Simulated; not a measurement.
# STM images of Ag(221)

Constant-current images of Ag(221), simulated with PBEsol, 20 × 8 k-points in the plane, at a sample bias of −0.3 V and +0.3 V. Heights count from the topmost atom.

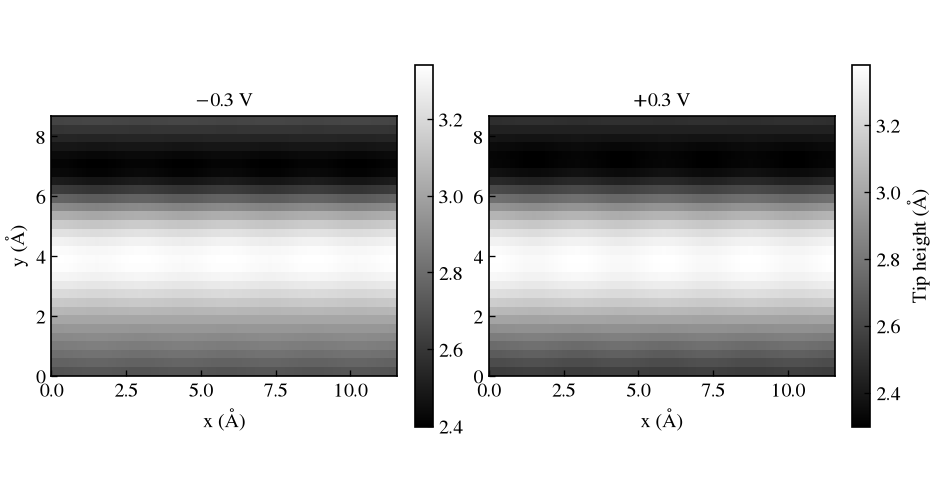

At −0.3 V, where electrons tunnel out of filled states of the sample, the tip stands highest along rows of Ag atoms, the edges of this face's steps, and its height varies by 0.94 Å. At +0.3 V, where electrons tunnel into empty states of the sample, the tip stands highest along rows of Ag atoms, the edges of this face's steps, and its height varies by 1.08 Å. Both polarities show the maximum at the same kind of site. The images rest on the density of states at the tip's centre (Tersoff–Hamann), without a real tip's shape or forces.

Run time: 4.7 min on 8 threads of Arm Neoverse N1, shared host (SCF and DOS, PBEsol, Ag, 14 atoms, k-mesh 20×8×1, cutoff 420 eV).
